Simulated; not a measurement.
**Single-point calculation, with input and output: BH2**

BH2, multiplicity 2, computed with HF/def2-TZVPP, UHF.

The geometry was optimised with wB97X-V/def2-SVP.

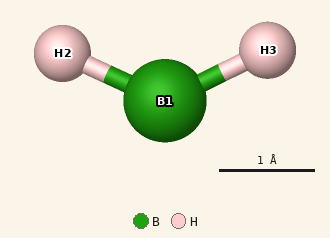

Fig. 1: The input geometry (ball-and-stick view, seen at a tilt; atoms are numbered from 1 in the order of the input). Bond lengths as drawn: B–H 1.21 Å.

The input:
```yaml
crystal:
  periodic: [false, false, false]
  atoms:
    - {symbol: B, position_ang: [-0.141412, 0.028627, -0.088556]}
    - {symbol: H, position_ang: [-1.113189, -0.590150, 0.268801]}
    - {symbol: H, position_ang: [-0.054899, 0.896524, -0.921746]}
basis:
  gaussian: {orbitals: def2-TZVPP}
total_charge: 0
magnetization: {spin_polarized: true, initial_magnetization: 1}
hamiltonian: {xc: hf}
```

Run on 1 thread of Arm Neoverse V1, 24 GiB of memory available, shared host.

Run as:
```bash
dft run in.yaml --threads 1 --pin off --max-ram 3480MiB --events-out events.jsonl --progress --plain --runs-dir runs
```

Output:
```
Functional definition: HF
  name "HF"
  exchange = exact_x
  correlation = 0
343 factors; their error is unknown
mean field evaluation 1: about -700.2297 eV, gradient 7.4e0 eV
mean field evaluation 2: about -700.8482 eV, gradient 2.7e0 eV
mean field evaluation 4: about -700.9711 eV, gradient 3.0e-1 eV
mean field evaluation 8: about -700.9732 eV, gradient 2.9e-2 eV
mean field evaluation 16: about -698.4898 eV, gradient 1.2e1 eV
mean field evaluation 32: about -700.9756 eV, gradient 1.9e-5 eV
mean field -700.97555587 eV, -25.7603765400 hartree, gradient 1.9e-5 eV, S^2 0.753747; 0 other end points of the search recorded, 0 dependent functions left out
reference -700.97555587 eV, -25.7603765400 hartree; 4, 3 occupied and 55, 56 virtual orbitals, 343 factors
Total energy: -700.97555587 eV, -25.7603765400 hartree
```

Summary:

```tsv
quantity	value
outcome	converged
total energy	−25.760377 hartree
basis functions	59
⟨S²⟩	0.754
SCF solution under orbital rotations	stable
peak memory	0.084 GiB
```

Timing: the run behind this (3 atoms in its input) took 0.16 s on one thread of Arm Neoverse V1. The machine was shared, so the time is rough. The program was a development build.
